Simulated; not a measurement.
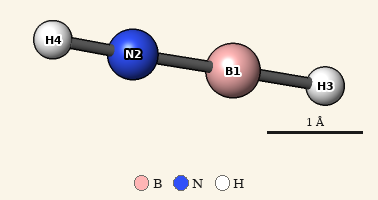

**Figure 1.** The starting structure (ball-and-stick view, seen at a tilt; atoms are numbered from 1 in the order of the input).

Geometry relaxation, with input and output: BNH2

System: BNH2.
Method: RKS B3LYP-D4/def2-SVPD.

It belongs to a series of runs on one base structure; here: end point A relaxed. Figures and captions count atoms from 1; the log counts them from 0 in places.

### Input
```yaml
crystal:
  periodic: [false, false, false]
  atoms:
    - { symbol: B, position_ang: [-0.40439, -0.41885, 0.01098] }
    - { symbol: "N", position_ang: [0.45245, 0.47712, -0.0076] }
    - { symbol: H, position_ang: [-1.19546, -1.23944, 0.03344] }
    - { symbol: H, position_ang: [1.1474, 1.18118, -0.03682] }
basis:
  gaussian: { orbitals: def2-SVPD }
hamiltonian:
  xc: b3lyp
  dispersion: d4
relax:
  f_tol: 0.02
  max_steps: 50
```

Run on 1 thread of Intel Xeon @ 2.50GHz (Skylake/Cascade Lake), 189 GiB of memory available, shared host.

Launch command:
```bash
dft run input.yaml --threads 1 --pin off --max-ram 2048MiB --backend cpu --events-out ev --progress --plain --runs-dir out
```

### The program's output
```
The last accepted step is kept in [file] (removed where the run ends without a failure and the disk answers)
Engine: dft, x86_64-unknown-linux-gnu
Functional definition: B3LYP
  parameter a0 = 0.2
  parameter ax = 0.72
  parameter ac = 0.81
  exchange = (1 - a0 - ax)*slater_x + ax*b88_x + a0*exact_x
  correlation = (1 - ac)*vwn_rpa_c + ac*lyp_c
462 factors; their error is unknown
mean field evaluation 1: about -2190.9476 eV, gradient 5.6e1 eV
mean field evaluation 2: about -2168.1278 eV, gradient 1.0e2 eV
mean field evaluation 4: about -2197.4195 eV, gradient 4.3e0 eV
mean field evaluation 8: about -2197.4661 eV, gradient 7.6e-3 eV
mean field -2197.46611105 eV, -80.7553900851 hartree, gradient 8.1e-5 eV, S^2 0.000000; 0 other end points of the search recorded, 0 dependent functions left out
the calculation of the forces begins
reference -2197.46629754 eV, -80.7553969386 hartree; 7, 7 occupied and 49, 49 virtual orbitals, 462 factors
relax step   1: F+E_penalty+E_count = -2197.51525061 eV  Δ(F+E_penalty+E_count) = +0.000e0 eV  max|allowed force component| = 7.962e-1 eV/Å  Δτ_max = 0.0000 Å  (25 SCF iters, accepted)
these checks for a lower state are left out or cut short: starts, cluster_reference, orbital_swaps, neighbouring_geometries, increment
462 factors; their error is unknown
mean field evaluation 16: about -2197.4845 eV, gradient 9.5e-6 eV
mean field -2197.48451772 eV, -80.7560665175 hartree, gradient 9.0e-5 eV, S^2 0.000000; 0 other end points of the search recorded, 0 dependent functions left out
the calculation of the forces begins
reference -2197.48469925 eV, -80.7560731890 hartree; 7, 7 occupied and 49, 49 virtual orbitals, 462 factors
relax step   2: F+E_penalty+E_count = -2197.53363175 eV  Δ(F+E_penalty+E_count) = -1.838e-2 eV  max|allowed force component| = 1.898e-1 eV/Å  Δτ_max = 0.0207 Å  (27 SCF iters, accepted)
these checks for a lower state are left out or cut short: starts, cluster_reference, orbital_swaps, neighbouring_geometries, increment
462 factors; their error is unknown
mean field -2197.48586563 eV, -80.7561160525 hartree, gradient 8.6e-5 eV, S^2 0.000000; 0 other end points of the search recorded, 0 dependent functions left out
the calculation of the forces begins
reference -2197.48604568 eV, -80.7561226691 hartree; 7, 7 occupied and 49, 49 virtual orbitals, 462 factors
relax step   3: F+E_penalty+E_count = -2197.53497044 eV  Δ(F+E_penalty+E_count) = -1.339e-3 eV  max|allowed force component| = 2.104e-2 eV/Å  Δτ_max = 0.0074 Å  (26 SCF iters, accepted)
these checks for a lower state are left out or cut short: starts, cluster_reference, orbital_swaps, neighbouring_geometries, increment
462 factors; their error is unknown
mean field -2197.48601622 eV, -80.7561215864 hartree, gradient 8.2e-5 eV, S^2 0.000000; 0 other end points of the search recorded, 0 dependent functions left out
the calculation of the forces begins
reference -2197.48619622 eV, -80.7561282013 hartree; 7, 7 occupied and 49, 49 virtual orbitals, 462 factors
relax step   4: F+E_penalty+E_count = -2197.53512083 eV  Δ(F+E_penalty+E_count) = -1.504e-4 eV  max|allowed force component| = 6.122e-3 eV/Å  Δτ_max = 0.0069 Å  (26 SCF iters, accepted)
462 factors; their error is unknown
mean field evaluation 32: about -2196.7408 eV, gradient 1.6e1 eV
```

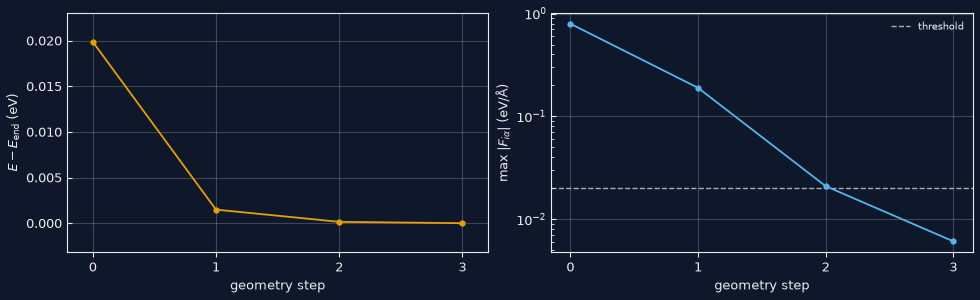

**Figure 2.** Progress of the relaxation, step by step (the first geometry is step 0 here and step 1 in the log).

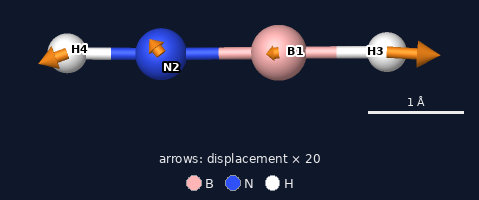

**Figure 3.** The starting structure with the displacements as orange arrows, magnified 20 times (ball-and-stick view, seen on its broad side). The two geometries are laid on each other by the best rigid fit. After 3 geometry steps the energy has fallen by 0.020 eV. Largest force component: 0.8 eV/Å at the start, 0.0061 eV/Å at the end. The atom that moves furthest after the best rigid fit is H3 (0.028 Å). By element the largest moves are H 0.028 Å, N 0.010 Å, B 0.007 Å. Among the contacts that change: B1–H3 1.140 → 1.175 Å, N2–H4 0.990 → 0.999 Å. (Atoms are counted from 1 in the order of the input.)

```
mean field -2197.48601622 eV, -80.7561215864 hartree, gradient 8.2e-5 eV, S^2 0.000000; 1 other end points of the search recorded, 0 dependent functions left out
the calculation of the forces begins
reference -2197.48619622 eV, -80.7561282013 hartree; 7, 7 occupied and 49, 49 virtual orbitals, 462 factors
Total energy: -2197.53530083 eV, -80.7579327625 hartree
Atom 0 at    -0.399854    -0.413731     0.011600 Å, force    -0.006063    -0.006122     0.000228 eV/Å
Atom 1 at     0.461038     0.477326    -0.013187 Å, force     0.003552     0.002859    -0.000606 eV/Å
Atom 2 at    -1.216280    -1.258731     0.035110 Å, force     0.000299     0.000448     0.000104 eV/Å
Atom 3 at     1.155096     1.195146    -0.033523 Å, force     0.002212     0.002815     0.000274 eV/Å
Dipole moment:    -0.004347    -0.004667     0.000019 e Å
```

### Trajectory as extended XYZ (Å, eV, eV/Å), 4 frames, from step=1 to step=4
```
4
Properties=species:S:1:pos:R:3:forces:R:3 step=1 energy=-2197.51525
B    -0.4044   -0.4189    0.0110    0.7460   0.7962  -0.0037
N     0.4525    0.4771   -0.0076   -0.3591  -0.4037  -0.0110
H    -1.1955   -1.2394    0.0334   -0.7099  -0.7395   0.0162
H     1.1474    1.1812   -0.0368    0.3230   0.3471  -0.0016
4
Properties=species:S:1:pos:R:3:forces:R:3 step=2 energy=-2197.53363
B    -0.4010   -0.4153    0.0110    0.1610   0.1868   0.0105
N     0.4556    0.4798   -0.0080   -0.0270  -0.0625  -0.0216
H    -1.2099   -1.2543    0.0339   -0.1805  -0.1898   0.0020
H     1.1553    1.1897   -0.0369    0.0465   0.0654   0.0092
4
Properties=species:S:1:pos:R:3:forces:R:3 step=3 energy=-2197.53497
B    -0.3998   -0.4140    0.0112   -0.0024   0.0151   0.0128
N     0.4574    0.4809   -0.0085    0.0167  -0.0149  -0.0210
H    -1.2151   -1.2595    0.0340   -0.0061  -0.0085  -0.0022
H     1.1576    1.1926   -0.0367   -0.0082   0.0082   0.0104
4
Properties=species:S:1:pos:R:3:forces:R:3 step=4 energy=-2197.53512
B    -0.3999   -0.4137    0.0116   -0.0061  -0.0061   0.0002
N     0.4610    0.4773   -0.0132    0.0036   0.0029  -0.0006
H    -1.2163   -1.2587    0.0351    0.0003   0.0004   0.0001
H     1.1551    1.1951   -0.0335    0.0022   0.0028   0.0003
```

### Summary

- outcome: converged
- total energy: −2197.5353 eV
- mean-field energy: −2197.4862 eV
- largest force (length of the vector) at the end: 0.009 eV/Å
- wall time: 8.1 s
- peak memory: 0.11 GiB
